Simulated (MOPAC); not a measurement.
## Frequency calculation, with input and output: CH4BrClSi (part 1 of 2)

The run: frequency calculation of CH4BrClSi, SMILES C[SiH](Cl)Br. Method and program: PM6-DH2X, closed shell, dispersion DH2X (MOPAC 23.2.5).

The geometry was optimised with PM6-DH2X.

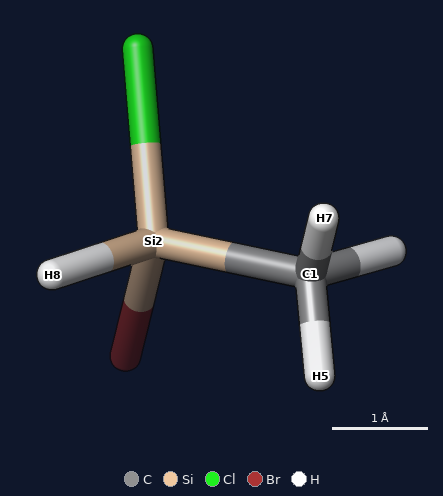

Figure 1. The structure (stick view, seen at a tilt; atoms are numbered from 1 in the order of the input). Bond lengths as drawn: Br–Si 2.19 Å, Cl–Si 2.05 Å, C–H 1.10 to 1.11 Å, C–Si 1.84 Å and H–Si 1.46 Å.

### Input file (job.mop)
```
PM6-DH2X THERMO(200,600,200) FORCE AUX(PRECISION=6) T=10M THREADS=1
CH4BrClSi charge 0
C[SiH](Cl)Br
C     -0.256491 1     0.948099 1     0.143092 1
Si     0.287327 1    -0.773211 1    -0.188303 1
Cl     1.688609 1    -1.295809 1     1.215658 1
Br    -1.442750 1    -2.110800 1    -0.277671 1
H     -0.939657 1     1.311543 1    -0.647475 1
H     -0.782415 1     1.081700 1     1.102835 1
H      0.612676 1     1.632876 1     0.160994 1
H      0.968058 1    -0.864198 1    -1.477236 1
```

Machine: 1 thread of Intel Xeon (Granite Rapids), 64 GiB of memory available, shared host.

Launch command:
```bash
mopac job.mop
```

### The program's output
```
MOPAC v23.2.5
PM6-DH2X CALCULATION RESULTS

 *  PM6-DH2X   - CORRECT DISPERSION, HALOGEN AND HYDROGEN BOND TERMS USING PM6-DH2X
 *  FORCE      - FORCE CALCULATION SPECIFIED
 *  THREADS=1  - MULTI-THREADING NOT USED
 *  AUX        - OUTPUT AUXILIARY INFORMATION
 *  THERMO     - THERMODYNAMIC QUANTITIES TO BE CALCULATED
PM6-DH2X THERMO(200,600,200) FORCE AUX(PRECISION=6) T=10M THREADS=1
 CH4BrClSi charge 0
 C[SiH](Cl)Br
   ATOM   CHEMICAL          X               Y               Z
  NUMBER   SYMBOL      (ANGSTROMS)     (ANGSTROMS)     (ANGSTROMS)

     1       C         -0.25649100  *   0.94809900  *   0.14309200  *
     2      Si          0.28732700  *  -0.77321100  *  -0.18830300  *
     3      Cl          1.68860900  *  -1.29580900  *   1.21565800  *
     4      Br         -1.44275000  *  -2.11080000  *  -0.27767100  *
     5       H         -0.93965700  *   1.31154300  *  -0.64747500  *
     6       H         -0.78241500  *   1.08170000  *   1.10283500  *
     7       H          0.61267600  *   1.63287600  *   0.16099400  *
     8       H          0.96805800  *  -0.86419800  *  -1.47723600  *

          CARTESIAN COORDINATES

    NO.       ATOM           X           Y           Z

     1         C         -0.2565      0.9481      0.1431
     2        Si          0.2873     -0.7732     -0.1883
     3        Cl          1.6886     -1.2958      1.2157
     4        Br         -1.4427     -2.1108     -0.2777
     5         H         -0.9397      1.3115     -0.6475
     6         H         -0.7824      1.0817      1.1028
     7         H          0.6127      1.6329      0.1610
     8         H          0.9681     -0.8642     -1.4772

           Empirical Formula: C H4 Si Cl Br  =     8 atoms

      MOLECULAR POINT GROUP   :   C1

      RHF CALCULATION, NO. OF DOUBLY OCCUPIED LEVELS = 13

          *********************************************
          *                                           *
          *                 WARNING                   *
          *                                           *
          *********************************************

          Dispersion parameters missing for Silicon

          *********************************************
          *                                           *
          *              END OF WARNING               *
          *                                           *
          *********************************************

          HEAT OF FORMATION =     -77.048897 KCALS/MOLE

          CARTESIAN COORDINATE DERIVATIVES

   NUMBER  ATOM         X            Y            Z

     1       C     -0.001416     0.001064    -0.000491
     2      Si     -0.000921    -0.004395     0.009107
     3      Cl      0.008347     0.004880     0.000682
     4      Br     -0.003115     0.008539    -0.011113
     5       H      0.009774     0.006411     0.004169
     6       H     -0.003817    -0.015492     0.005250
     7       H     -0.007428     0.008572    -0.011247
     8       H     -0.001427    -0.009584     0.003639

 DIPOLE           X         Y         Z       TOTAL
 POINT-CHG.    -1.155    -0.729    -1.843     2.294
 HYBRID        -0.579     0.181     1.016     1.183
 SUM           -1.734    -0.548    -0.827     1.998

          GRADIENT NORM =   0.03471

          MOLECULAR WEIGHT =  159.49

          ROTATIONAL CONSTANTS IN CM(-1)

          A =    0.14125615   B =    0.04757888   C =    0.03768973

           PRINCIPAL MOMENTS OF INERTIA IN UNITS OF 10**(-40)*GRAM-CM**2

          A =      198.1701   B =      588.3441   C =      742.7157

          ORIENTATION OF MOLECULE IN FORCE CALCULATION

    NO.       ATOM         X         Y         Z

     1          C      -2.1824    0.1755   -0.8246
     2         Si      -0.3471    0.1755   -0.8246
     3         Cl       0.3048    2.1204   -0.8246
     4         Br       0.4109   -1.0301    0.8374
     5          H      -2.5830   -0.8508   -0.9252
     6          H      -2.6368    0.6057    0.0831
     7          H      -2.5703    0.7606   -1.6801
     8          H       0.1727   -0.4143   -2.0555

    FIRST DERIVATIVES WILL BE USED IN THE CALCULATION OF SECOND DERIVATIVES

          ESTIMATED TIME TO COMPLETE CALCULATION =        0.38 SECONDS

    FOR POINT-GROUP C1   THERE ARE   1 UNIQUE SYMMETRY FUNCTIONS.

 STEP:   1 TIME =     0.01 SECS, INTEGRAL =      0.01 TIME LEFT:    599.98
 STEP:   2 TIME =     0.00 SECS, INTEGRAL =      0.01 TIME LEFT:    599.98
 STEP:   3 TIME =     0.01 SECS, INTEGRAL =      0.02 TIME LEFT:    599.97
 STEP:   4 TIME =     0.01 SECS, INTEGRAL =      0.03 TIME LEFT:    599.96
 STEP:   5 TIME =     0.00 SECS, INTEGRAL =      0.03 TIME LEFT:    599.96
 STEP:   6 TIME =     0.01 SECS, INTEGRAL =      0.04 TIME LEFT:    599.95
 STEP:   7 TIME =     0.00 SECS, INTEGRAL =      0.04 TIME LEFT:    599.95
 STEP:   8 TIME =     0.01 SECS, INTEGRAL =      0.05 TIME LEFT:    599.94
 STEP:   9 TIME =     0.01 SECS, INTEGRAL =      0.06 TIME LEFT:    599.93
 STEP:  10 TIME =     0.00 SECS, INTEGRAL =      0.06 TIME LEFT:    599.93
 STEP:  11 TIME =     0.00 SECS, INTEGRAL =      0.07 TIME LEFT:    599.93
 STEP:  12 TIME =     0.01 SECS, INTEGRAL =      0.07 TIME LEFT:    599.92
 STEP:  13 TIME =     0.00 SECS, INTEGRAL =      0.08 TIME LEFT:    599.91
 STEP:  14 TIME =     0.01 SECS, INTEGRAL =      0.09 TIME LEFT:    599.91
 STEP:  15 TIME =     0.00 SECS, INTEGRAL =      0.09 TIME LEFT:    599.90
 STEP:  16 TIME =     0.01 SECS, INTEGRAL =      0.10 TIME LEFT:    599.89
 STEP:  17 TIME =     0.01 SECS, INTEGRAL =      0.11 TIME LEFT:    599.89
 STEP:  18 TIME =     0.00 SECS, INTEGRAL =      0.11 TIME LEFT:    599.88
 STEP:  19 TIME =     0.01 SECS, INTEGRAL =      0.12 TIME LEFT:    599.88
 STEP:  20 TIME =     0.00 SECS, INTEGRAL =      0.12 TIME LEFT:    599.87
 STEP:  21 TIME =     0.00 SECS, INTEGRAL =      0.12 TIME LEFT:    599.87
 STEP:  22 TIME =     0.01 SECS, INTEGRAL =      0.13 TIME LEFT:    599.86
 STEP:  23 TIME =     0.01 SECS, INTEGRAL =      0.14 TIME LEFT:    599.85
 STEP:  24 TIME =     0.00 SECS, INTEGRAL =      0.14 TIME LEFT:    599.85

(To convert to Hartree/Bohr^2, multiply by (10^(-21) x N x a0^2)/(4.184 x 627.51) =  0.0642)

           FORCE MATRIX IN MILLIDYNES/ANGSTROM

                  C  1      Si  2      Cl  3      Br  4       H  5       H  6
 ------------------------------------------------------------------------------
     C    1   9.822961
    Si    2   2.980407   7.073190
    Cl    3   0.167108   1.980469   2.252923
    Br    4   0.185929   1.311730   0.169599   1.639222
     H    5   3.463325   0.462157   0.021303   0.027369   4.079740
     H    6   3.513852   0.434881   0.025649   0.023163   0.423260   4.123427
     H    7   3.465985   0.465291   0.032944   0.019537   0.416745   0.422340
     H    8   0.239574   2.598310   0.183434   0.186830   0.029372   0.029509

                  H  7       H  8
 ------------------------------
     H    7   4.079009
     H    8   0.027818   2.680316

          HEAT OF FORMATION =     -77.048897 KCALS/MOLE

          ZERO POINT ENERGY      27.099 KCAL/MOL

           NORMAL COORDINATE ANALYSIS (Total motion = 1 Angstrom)

   Root No.       1         2         3         4         5         6         7         8

                 1 A       2 A       3 A       4 A       5 A       6 A       7 A       8 A

                 120.2     127.7     165.0     211.3     324.8     472.7     621.2     659.8

           1    0.0026   -0.0912   -0.0143   -0.0681    0.0639    0.0362   -0.0191    0.0032
           2    0.0069   -0.0347    0.1254   -0.0484   -0.0041    0.0436   -0.0173   -0.0486
           3   -0.0027   -0.0558   -0.0793   -0.0748    0.0110   -0.0072   -0.0381    0.0251
           4    0.0026   -0.0915   -0.0145   -0.0659    0.0518    0.0165   -0.0023   -0.0012
           5    0.0012   -0.0517   -0.0229    0.0515   -0.0243    0.1505    0.0086    0.0198
           6    0.0007   -0.0444    0.0100    0.0667    0.1692   -0.0230    0.0137   -0.0079
           7   -0.0048    0.0693   -0.0393    0.0425   -0.0201   -0.0390    0.0017   -0.0003
           8    0.0040   -0.1120   -0.0157    0.0252   -0.0563   -0.1152   -0.0061   -0.0103
           9    0.0049    0.1138   -0.0013   -0.0296   -0.0105   -0.0020   -0.0026   -0.0028
          10    0.0006    0.0202    0.0253    0.0176   -0.0224    0.0045    0.0010   -0.0002
          11   -0.0036    0.0750   -0.0099   -0.0192    0.0342   -0.0072    0.0002   -0.0007
          12   -0.0019   -0.0234    0.0128    0.0050   -0.0561    0.0099   -0.0019    0.0030
          13   -0.0182   -0.0964   -0.1268    0.0403    0.0559    0.2956   -0.1744   -0.2708
          14   -0.0158   -0.0365    0.1778   -0.0903    0.0080   -0.0742    0.0449    0.0820
          15    0.3217   -0.0214   -0.1388   -0.1136   -0.0670    0.0185    0.0556   -0.0339
          16    0.0089   -0.1018   -0.0272   -0.2249   -0.0799   -0.0373    0.2534   -0.0061
          17    0.3002    0.0029    0.1538   -0.0799    0.0055   -0.0592    0.0382    0.0521
          18   -0.1382   -0.0793   -0.0996   -0.1428   -0.0716    0.0012    0.0908   -0.0276
          19    0.0171   -0.0769    0.1150   -0.0122    0.2384   -0.1415   -0.1772    0.2911
          20   -0.2557   -0.0669    0.1991   -0.0984    0.0137   -0.0719    0.0187    0.0744
          21   -0.1895   -0.0849   -0.0911   -0.1363   -0.0629    0.0048    0.0710   -0.0443
          22    0.0049   -0.1297   -0.0090   -0.0464    0.0627    0.0065    0.2527    0.0046
          23    0.0006   -0.0497   -0.0516    0.0492   -0.0315    0.1201    0.0590    0.2380
          24    0.0019   -0.0603    0.0258    0.0730    0.1705   -0.0113    0.0956   -0.1098

   Root No.       9        10        11        12        13        14        15        16

                 9 A      10 A      11 A      12 A      13 A      14 A      15 A      16 A

                 782.3     794.0     833.1    1195.1    1201.2    1225.2    2144.2    2662.8

           1   -0.0876    0.0306   -0.0944    0.0041   -0.0003    0.0840   -0.0012   -0.0004
           2    0.0327    0.0223   -0.0172   -0.0183   -0.0450    0.0015    0.0004   -0.0489
           3    0.0325   -0.0294   -0.0299   -0.0447    0.0185    0.0038    0.0006    0.0263
           4    0.0365   -0.0121    0.0743   -0.0000    0.0001   -0.0064    0.0122    0.0000
           5   -0.0193   -0.0275    0.0127    0.0007    0.0018   -0.0004   -0.0141   -0.0006
           6   -0.0074    0.0194    0.0145    0.0014   -0.0007    0.0002   -0.0282    0.0003
           7    0.0005    0.0006   -0.0033    0.0000    0.0001   -0.0001    0.0001    0.0000
           8   -0.0025    0.0017   -0.0031   -0.0002   -0.0003    0.0002   -0.0000   -0.0001
           9   -0.0023   -0.0046    0.0007   -0.0001    0.0000   -0.0000   -0.0002    0.0000
          10    0.0002   -0.0002   -0.0009    0.0000   -0.0000   -0.0000   -0.0000   -0.0000
          11    0.0011    0.0011    0.0001    0.0000   -0.0001    0.0000    0.0000   -0.0000
          12   -0.0001    0.0018    0.0003   -0.0001    0.0000   -0.0000   -0.0002    0.0000
          13    0.0543    0.1383   -0.2016    0.0396    0.1161   -0.2694    0.0024    0.1717
          14   -0.0222   -0.0332    0.0385   -0.0654   -0.0507    0.1285    0.0012    0.3978
          15   -0.0070    0.0177    0.0014    0.3910   -0.1991   -0.0088   -0.0004    0.0520
          16   -0.3076    0.1154    0.0126   -0.1301   -0.0045   -0.2648   -0.0023    0.0117
          17   -0.0359   -0.0030    0.0052   -0.0568    0.3992   -0.0588   -0.0023   -0.0322
          18   -0.0640    0.0318    0.0105   -0.0693   -0.1929   -0.1282   -0.0047   -0.0115
          19   -0.0741   -0.1374   -0.1721    0.0542   -0.1123   -0.2710    0.0018   -0.1796
          20   -0.0244   -0.0282   -0.0139    0.3277    0.1555   -0.0855   -0.0012    0.2365
          21   -0.0065    0.0231    0.0257    0.1826    0.1854    0.0905    0.0007   -0.3648
          22    0.3241   -0.1458   -0.3909   -0.0139   -0.0003   -0.0122   -0.3293   -0.0000
          23    0.2357    0.4143   -0.0762   -0.0012   -0.0026   -0.0001    0.3878   -0.0007
          24   -0.0164   -0.2470   -0.1342   -0.0033    0.0013   -0.0015    0.8066    0.0003

   Root No.      17        18

                17 A      18 A

                2668.6    2746.8

           1   -0.0004    0.0248
           2   -0.0230   -0.0019
           3   -0.0427   -0.0035
           4   -0.0004    0.0022
           5   -0.0003    0.0000
           6   -0.0006    0.0000
           7    0.0000   -0.0001
           8   -0.0000   -0.0001
           9   -0.0000   -0.0000
          10    0.0000   -0.0000
          11   -0.0000    0.0000
          12   -0.0000   -0.0000
          13    0.1116   -0.1039
          14    0.2628   -0.2810
          15    0.0083   -0.0288
          16   -0.1870   -0.1466
          17    0.1615    0.1447
          18    0.3434    0.3054
          19    0.0910   -0.1003
          20   -0.1408    0.1588
          21    0.1732   -0.2346
          22   -0.0009   -0.0020
          23    0.0000    0.0008
          24    0.0002    0.0016

           MASS-WEIGHTED COORDINATE ANALYSIS (NORMAL COORDINATES)

   Root No.       1         2         3         4         5         6         7         8

                 1 A       2 A       3 A       4 A       5 A       6 A       7 A       8 A

                 120.2     127.7     165.0     211.3     324.8     472.7     621.2     659.8

           1    0.0161   -0.2137   -0.0642   -0.2661    0.1762    0.1069   -0.1302    0.0199
           2    0.0422   -0.0813    0.5642   -0.1894   -0.0112    0.1289   -0.1176   -0.3068
           3   -0.0166   -0.1308   -0.3570   -0.2924    0.0304   -0.0214   -0.2592    0.1583
           4    0.0242   -0.3281   -0.0995   -0.3941    0.2185    0.0745   -0.0240   -0.0119
           5    0.0109   -0.1854   -0.1578    0.3077   -0.1027    0.6801    0.0898    0.1915
           6    0.0062   -0.1590    0.0686    0.3988    0.7140   -0.1038    0.1427   -0.0763
           7   -0.0500    0.2791   -0.3040    0.2858   -0.0952   -0.1981    0.0195   -0.0031
           8    0.0419   -0.4508   -0.1210    0.1691   -0.2671   -0.5851   -0.0711   -0.1114
           9    0.0514    0.4585   -0.0103   -0.1991   -0.0499   -0.0100   -0.0301   -0.0305
          10    0.0102    0.1224    0.2934    0.1774   -0.1593    0.0345    0.0175   -0.0025
          11   -0.0566    0.4532   -0.1148   -0.1937    0.2436   -0.0552    0.0042   -0.0121
          12   -0.0306   -0.1416    0.1491    0.0502   -0.3991    0.0752   -0.0333    0.0485
          13   -0.0322   -0.0654   -0.1653    0.0456    0.0447    0.2530   -0.3437   -0.4952
          14   -0.0279   -0.0248    0.2318   -0.1023    0.0064   -0.0635    0.0884    0.1500
          15    0.5691   -0.0145   -0.1809   -0.1286   -0.0536    0.0158    0.1097   -0.0619
          16    0.0157   -0.0691   -0.0355   -0.2547   -0.0639   -0.0319    0.4995   -0.0112
          17    0.5311    0.0020    0.2006   -0.0905    0.0044   -0.0507    0.0753    0.0952
          18   -0.2446   -0.0538   -0.1299   -0.1618   -0.0573    0.0011    0.1789   -0.0505
          19    0.0302   -0.0522    0.1499   -0.0139    0.1906   -0.1212   -0.3494    0.5325
          20   -0.4523   -0.0454    0.2597   -0.1115    0.0109   -0.0615    0.0368    0.1361
          21   -0.3352   -0.0576   -0.1188   -0.1544   -0.0503    0.0041    0.1400   -0.0811
          22    0.0086   -0.0881   -0.0118   -0.0526    0.0501    0.0056    0.4981    0.0085
          23    0.0011   -0.0338   -0.0673    0.0557   -0.0252    0.1028    0.1163    0.4353
          24    0.0034   -0.0409    0.0337    0.0827    0.1363   -0.0097    0.1884   -0.2008

   Root No.       9        10        11        12        13        14        15        16

                 9 A      10 A      11 A      12 A      13 A      14 A      15 A      16 A

                 782.3     794.0     833.1    1195.1    1201.2    1225.2    2144.2    2662.8
```

Cost: the MOPAC run behind this (8 atoms in its input) took 0.18 s (wall time) on one thread of Intel Xeon 6975P-C (Granite Rapids). The machine was shared, so the time is rough.
